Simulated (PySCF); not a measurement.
# Si2N2H5F: geometry relaxation

- system: Si2N2H5F, SMILES F[SiH]1N[SiH2]N1
- method: PBE0-D3(BJ)/def2-SVP geometry optimisation, gas phase (PySCF 2.14.0)

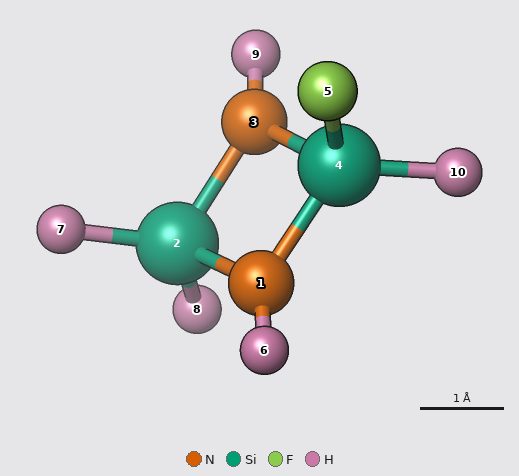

The input geometry (ball-and-stick view, seen at a tilt; atoms are numbered from 1 in the order of the input). Bond lengths as drawn: F–Si 1.64 Å, H–N 0.98 to 1.03 Å, H–Si 1.46 to 1.48 Å and N–Si 1.70 to 1.75 Å.

Results in brief

| quantity | value |
| --- | --- |
| outcome | converged |
| total energy | −790.684873 hartree |
| dipole moment | 1.51 D |
| point group | C1 |
| hardware | 1 CPU thread, shared host |
| wall time | 42 s |
| peak memory | 0.54 GiB |

Input file
```
{"job": {"xc": "PBE0", "basis": "def2-SVP", "d3": "d3bj", "grid": 2, "kind": "geom", "shake": 0.01}, "charge": 0, "multiplicity": 1}
N      0.160125    -0.844624    -0.799859
Si     1.043714     0.633218    -0.505563
N     -0.148576     0.857235     0.754151
Si    -0.937876    -0.624234     0.501573
F     -2.500471    -0.439551     0.028184
H      0.270753    -1.564774    -1.455840
H      0.975915     1.622756    -1.572943
H      2.411506     0.388020    -0.006839
H     -0.224420     1.565139     1.492112
H     -1.009117    -1.618770     1.566499
```

The first line tells a small driver script what to run in PySCF; the rest is the geometry in Å.

Command:
```bash
OMP_NUM_THREADS=1 python <driver script> task.json out
```

The program's output
```
step   0  E = -790.67980070  max force = 0.034023
step   1  E = -790.68193025  max force = 0.018210
step   2  E = -790.68361300  max force = 0.009301
step   3  E = -790.68428451  max force = 0.005518
step   4  E = -790.68448413  max force = 0.001287
step   5  E = -790.68457496  max force = 0.001349
step   6  E = -790.68464338  max force = 0.001362
step   7  E = -790.68472247  max force = 0.001866
step   8  E = -790.68480760  max force = 0.001748
step   9  E = -790.68485953  max force = 0.000904
step  10  E = -790.68487344  max force = 0.000298
optimisation converged
```

Trajectory as extended XYZ (Å, eV, eV/Å), 11 frames, from step=0 to step=10
```
10
Properties=species:S:1:pos:R:3:forces:R:3 step=0 energy=-21515.49328
N     0.1601   -0.8446   -0.7999    0.0829   0.2752   0.3012
Si    1.0437    0.6332   -0.5056   -0.8333  -0.7938   0.6081
N    -0.1486    0.8572    0.7541    0.3242   1.7495   1.4644
Si   -0.9379   -0.6242    0.5016   -0.8470   0.2109  -0.8473
F    -2.5005   -0.4395    0.0282    0.4460  -0.2079   0.2358
H     0.2707   -1.5648   -1.4558    0.1903  -1.1080  -1.0269
H     0.9759    1.6228   -1.5729    0.2382   0.4911  -0.5028
H     2.4115    0.3880   -0.0068    0.4032   0.1868  -0.0561
H    -0.2244    1.5651    1.4921    0.0232  -0.4856  -0.5194
H    -1.0091   -1.6188    1.5665   -0.0277  -0.3182   0.3431
10
Properties=species:S:1:pos:R:3:forces:R:3 step=1 energy=-21515.55122
N     0.1971   -0.9216   -0.7585   -0.0461   0.3554   0.0530
Si    1.1110    0.5138   -0.3472    0.3493   0.2413  -0.0965
N    -0.0718    0.7995    0.9232   -0.1187  -0.3295  -0.9364
Si   -1.0464   -0.5276    0.3699    0.3217  -0.7354   0.9167
F    -2.5115   -0.2434   -0.2456   -0.1469   0.2599  -0.1913
H     0.3168   -1.6496   -1.4454    0.0087  -0.0156  -0.0034
H     1.2137    1.5215   -1.4575   -0.1079   0.0056   0.1134
H     2.5113    0.3337    0.1459   -0.0595  -0.1495   0.0387
H    -0.3299    1.6375    1.4066   -0.0493   0.3648   0.2435
H    -1.3042   -1.5319    1.4383   -0.1514   0.0029  -0.1376
10
Properties=species:S:1:pos:R:3:forces:R:3 step=2 energy=-21515.59701
N     0.2003   -0.9100   -0.7455    0.0240  -0.1300  -0.2628
Si    1.1199    0.5217   -0.3499    0.0490   0.0616  -0.0331
N    -0.0816    0.7916    0.8976   -0.1520   0.4783  -0.1309
Si   -1.0457   -0.5535    0.3912    0.2879  -0.2870   0.4103
F    -2.5026   -0.2375   -0.2437   -0.0453   0.1141  -0.0494
H     0.3212   -1.6326   -1.4382    0.0169  -0.0493   0.0081
H     1.2058    1.5418   -1.4437   -0.0418   0.0301   0.0456
H     2.5152    0.3228    0.1459   -0.0254  -0.0987   0.0270
H    -0.3242    1.6514    1.3724   -0.0011  -0.1088   0.0693
H    -1.3222   -1.5639    1.4434   -0.1121  -0.0100  -0.0843
10
Properties=species:S:1:pos:R:3:forces:R:3 step=3 energy=-21515.61529
N     0.2089   -0.9165   -0.7499   -0.0389   0.0083  -0.0192
Si    1.1175    0.5263   -0.3512   -0.0150  -0.0122  -0.0516
N    -0.0918    0.8061    0.8860   -0.0790   0.2838  -0.0430
Si   -1.0307   -0.5679    0.4060    0.1480  -0.0250   0.0224
F    -2.4835   -0.2277   -0.2369    0.0027   0.0171   0.0222
H     0.3323   -1.6388   -1.4438    0.0177  -0.0233   0.0557
H     1.1913    1.5582   -1.4310    0.0078   0.0323   0.0001
H     2.5086    0.3093    0.1472   -0.0040  -0.0479   0.0147
H    -0.3363    1.6670    1.3618    0.0059  -0.2045   0.0147
H    -1.3300   -1.5840    1.4413   -0.0452  -0.0285  -0.0161
10
Properties=species:S:1:pos:R:3:forces:R:3 step=4 energy=-21515.62072
N     0.2133   -0.9158   -0.7504   -0.0369   0.0366  -0.0082
Si    1.1172    0.5321   -0.3560   -0.0389  -0.0130  -0.0155
N    -0.0980    0.8154    0.8751   -0.0196   0.0662  -0.0599
Si   -1.0227   -0.5716    0.4097    0.0362   0.0248  -0.0609
F    -2.4775   -0.2241   -0.2283    0.0112  -0.0159   0.0254
H     0.3409   -1.6436   -1.4373    0.0272  -0.0297   0.0470
H     1.1923    1.5716   -1.4292    0.0178   0.0049  -0.0013
H     2.5051    0.3007    0.1459   -0.0028  -0.0136   0.0053
H    -0.3544    1.6612    1.3635    0.0120  -0.0420   0.0656
H    -1.3302   -1.5939    1.4366   -0.0063  -0.0183   0.0025
10
Properties=species:S:1:pos:R:3:forces:R:3 step=5 energy=-21515.62319
N     0.2156   -0.9134   -0.7526   -0.0427   0.0618  -0.0299
Si    1.1143    0.5382   -0.3605   -0.0001  -0.0101   0.0261
N    -0.1037    0.8223    0.8676   -0.0208  -0.0096  -0.0694
Si   -1.0192   -0.5719    0.4074   -0.0340   0.0053  -0.0291
F    -2.4781   -0.2276   -0.2230    0.0103  -0.0168   0.0072
H     0.3509   -1.6490   -1.4294    0.0296  -0.0280   0.0356
H     1.1984    1.5814   -1.4297    0.0063  -0.0097  -0.0034
H     2.4987    0.2962    0.1464    0.0035   0.0079   0.0007
H    -0.3643    1.6556    1.3735    0.0308   0.0017   0.0556
H    -1.3265   -1.5999    1.4298    0.0169  -0.0024   0.0066
10
Properties=species:S:1:pos:R:3:forces:R:3 step=6 energy=-21515.62505
N     0.2164   -0.9080   -0.7567   -0.0461   0.0593  -0.0700
Si    1.1105    0.5455   -0.3638    0.0463  -0.0224   0.0628
N    -0.1115    0.8276    0.8601   -0.0365  -0.0290  -0.0660
Si   -1.0189   -0.5724    0.4023   -0.0590  -0.0183   0.0155
F    -2.4825   -0.2370   -0.2211    0.0080  -0.0104  -0.0095
H     0.3635   -1.6529   -1.4206    0.0272  -0.0217   0.0245
H     1.2060    1.5905   -1.4300   -0.0087  -0.0135  -0.0063
H     2.4913    0.2960    0.1504    0.0060   0.0233  -0.0036
H    -0.3689    1.6484    1.3867    0.0369   0.0234   0.0432
H    -1.3197   -1.6058    1.4222    0.0260   0.0092   0.0093
10
Properties=species:S:1:pos:R:3:forces:R:3 step=7 energy=-21515.62720
N     0.2164   -0.8984   -0.7654   -0.0474   0.0495  -0.0960
Si    1.1053    0.5556   -0.3652    0.0858  -0.0405   0.0850
N    -0.1247    0.8332    0.8503   -0.0554  -0.0218  -0.0498
Si   -1.0206   -0.5744    0.3938   -0.0512  -0.0368   0.0549
F    -2.4900   -0.2556   -0.2229    0.0053  -0.0023  -0.0222
H     0.3826   -1.6553   -1.4108    0.0195  -0.0121   0.0111
H     1.2146    1.6015   -1.4287   -0.0218  -0.0106  -0.0082
H     2.4814    0.3009    0.1603    0.0060   0.0331  -0.0066
H    -0.3719    1.6381    1.4057    0.0346   0.0240   0.0208
H    -1.3071   -1.6137    1.4125    0.0247   0.0175   0.0109
10
Properties=species:S:1:pos:R:3:forces:R:3 step=8 energy=-21515.62952
N     0.2156   -0.8844   -0.7802   -0.0379   0.0330  -0.0845
Si    1.0996    0.5678   -0.3630    0.0899  -0.0481   0.0742
N    -0.1442    0.8389    0.8384   -0.0586  -0.0078  -0.0249
Si   -1.0233   -0.5793    0.3823   -0.0144  -0.0383   0.0690
F    -2.4989   -0.2847   -0.2296    0.0021   0.0035  -0.0257
H     0.4078   -1.6542   -1.4026    0.0071  -0.0030  -0.0037
H     1.2222    1.6142   -1.4241   -0.0246  -0.0030  -0.0063
H     2.4701    0.3133    0.1779    0.0031   0.0307  -0.0060
H    -0.3753    1.6240    1.4282    0.0205   0.0144  -0.0019
H    -1.2875   -1.6237    1.4022    0.0128   0.0184   0.0100
10
Properties=species:S:1:pos:R:3:forces:R:3 step=9 energy=-21515.63093
N     0.2150   -0.8725   -0.7940   -0.0151   0.0123  -0.0382
Si    1.0965    0.5760   -0.3578    0.0465  -0.0324   0.0307
N    -0.1610    0.8417    0.8300   -0.0356   0.0027  -0.0007
Si   -1.0247   -0.5856    0.3737    0.0163  -0.0189   0.0431
F    -2.5035   -0.3111   -0.2383   -0.0001   0.0015  -0.0164
H     0.4267   -1.6494   -1.4015   -0.0029   0.0029  -0.0099
H     1.2242    1.6234   -1.4172   -0.0128   0.0036  -0.0016
H     2.4632    0.3278    0.1955   -0.0003   0.0157  -0.0016
H    -0.3798    1.6129    1.4425    0.0041   0.0021  -0.0115
H    -1.2704   -1.6313    1.3965   -0.0001   0.0104   0.0060
10
Properties=species:S:1:pos:R:3:forces:R:3 step=10 energy=-21515.63131
N     0.2156   -0.8686   -0.7992    0.0029  -0.0017  -0.0039
Si    1.0964    0.5780   -0.3539    0.0053  -0.0105  -0.0015
N    -0.1671    0.8410    0.8283   -0.0092   0.0052   0.0080
Si   -1.0239   -0.5897    0.3717    0.0153  -0.0008   0.0116
F    -2.5026   -0.3222   -0.2434   -0.0007  -0.0039  -0.0055
H     0.4318   -1.6450   -1.4057   -0.0048   0.0045  -0.0071
H     1.2221    1.6265   -1.4126   -0.0014   0.0042   0.0015
H     2.4624    0.3361    0.2034   -0.0012   0.0034   0.0018
H    -0.3840    1.6101    1.4442   -0.0029  -0.0033  -0.0071
H    -1.2646   -1.6342    1.3966   -0.0033   0.0029   0.0024
```

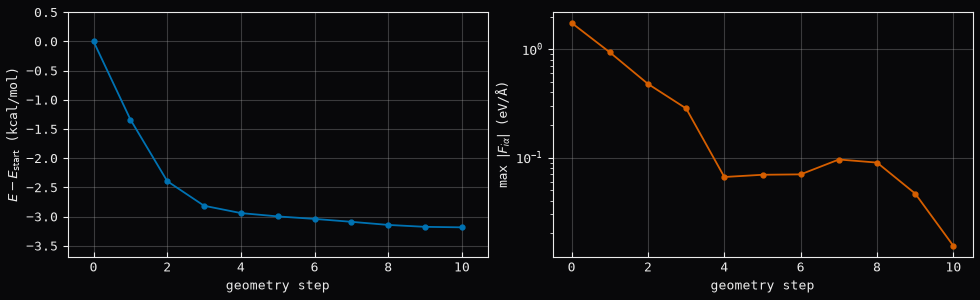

Progress of the relaxation, step by step (steps are counted from 0).

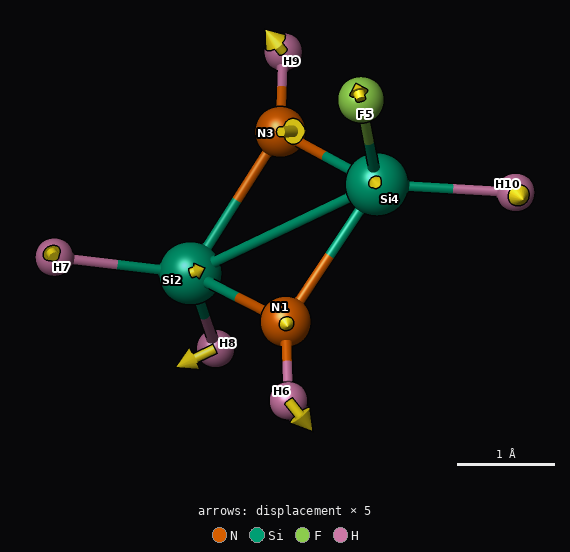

The starting structure with the displacements as yellow arrows, magnified 5 times (ball-and-stick view, seen at a tilt). The two geometries are laid on each other by the best rigid fit. H8 moves most after the best rigid fit: 0.096 Å. By element the largest moves are H 0.096 Å, N 0.095 Å, F 0.043 Å, Si 0.036 Å. Among the contacts that change: Si2–H7 1.457 → 1.495 Å, N3–Si4 1.698 → 1.729 Å, N1–H6 0.980 → 1.009 Å, Si2–Si4 2.554 → 2.527 Å. Among the angles that change: H7–Si2–H8 113.8° → 107.5°, Si4–Si2–H8 120.3° → 125.8°, N1–Si2–N3 83.4° → 86.1°. Over 10 geometry steps the energy falls by 3.18 kcal/mol. The largest force component goes from 1.7 to 0.015 eV/Å. (Atoms are counted from 1 in the order of the input.)

Hardware used: one thread of Intel Xeon 6975P-C. The machine was shared with other jobs.
